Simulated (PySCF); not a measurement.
## Electronic structure of C$_{5}$H$_{7}$N$_{2}$OS (doublet) in real space

```tsv
atom	x (Å)	y (Å)	z (Å)
C	2.2577	0.7271	0.4971
O	1.2973	-0.0495	1.0648
C	0.8413	-1.1291	0.2961
C	-0.0372	-0.6777	-0.8890
C	-1.2951	-0.0445	-0.4105
C	-1.4292	1.2572	0.1281
N	-2.6549	1.5387	0.4965
S	-3.6024	0.2544	0.1954
N	-2.4416	-0.6960	-0.4201
H	2.9029	0.3009	-0.2529
H	2.5985	1.5189	1.1337
H	0.2587	-1.7585	0.9734
H	1.6910	-1.7048	-0.0966
H	-0.2820	-1.5489	-1.4956
H	0.5323	0.0400	-1.4844
H	-0.6449	1.9805	0.2526
```

Geometry: GFN2-xTB.

Computed with UKS B3LYP, pcH-1 on C H N O S, non-relativistic, mean-field spin-orbit, GIAO in PySCF 2.14.0, density-fitted response routines.

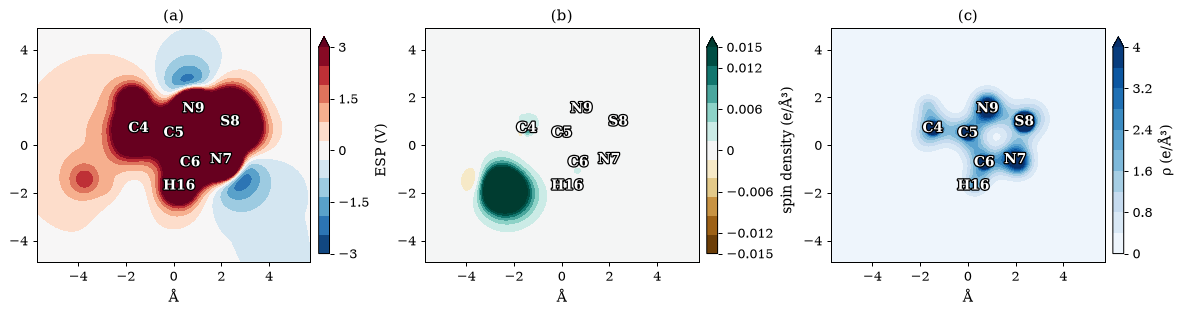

Figure 1. (a) electrostatic potential; (b) spin density (α minus β); (c) electron density on the plane of atoms C5, C6 and H16.

> Interpret the plot.

- The section cuts through C, N, S and H sites.
- C–N (1.31 Å): the density is about 2.6 e/Å³ at the midpoint.
- C–C (1.42 Å): ρ at the midpoint is about 2 e/Å³.
- S–N (1.62 Å): ρ at the midpoint is about 1.7 e/Å³.
- C–H (1.07 Å): ρ at the midpoint is about 2.1 e/Å³.
- C–C (1.49 Å): the density is about 1.8 e/Å³ at the midpoint.
- The unpaired spin (1 electron) lies mostly on C1 (about 0.7) and O2 (about 0.2), in electrons by Hirshfeld's partition.
- In this plane, outside the dense part of the molecule, the potential is most negative (−2.3 V) near N7.

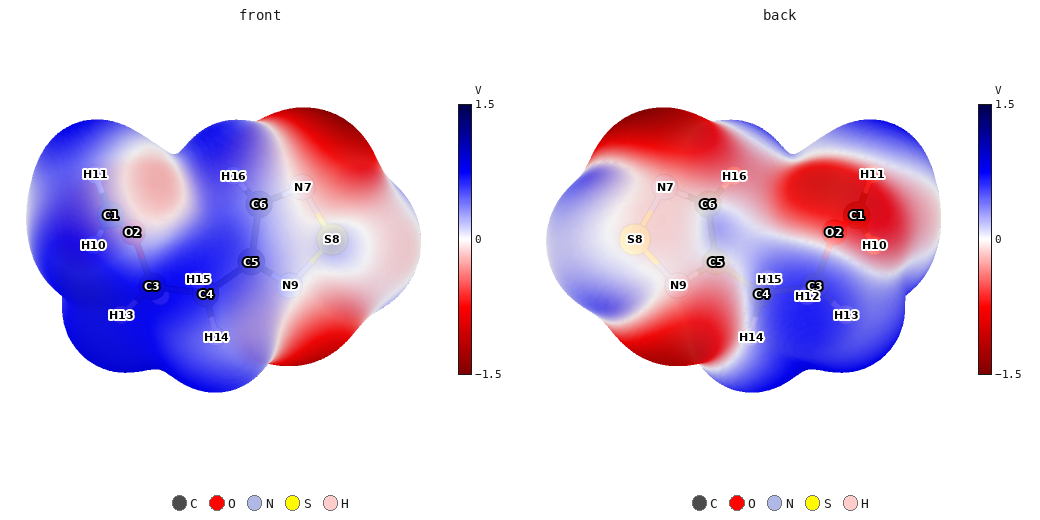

Figure 2. The molecular electrostatic potential painted on the density surface at 0.001 e/bohr³, seen from the front and from behind; the colour scale runs from red (negative) to blue (positive).

> Describe the electrostatic potential map.

The most negative region (about −1.4 V) lies over N7, the most positive (about +0.9 V) over H10 and H13. N7 is a likely acceptor of a hydrogen bond.

Cost: the PySCF run behind this (16 atoms in its input) needed 2.3 min of wall time on one thread of Arm Neoverse V1, with a peak memory of 1 GiB. The host was shared, so the time is rough.
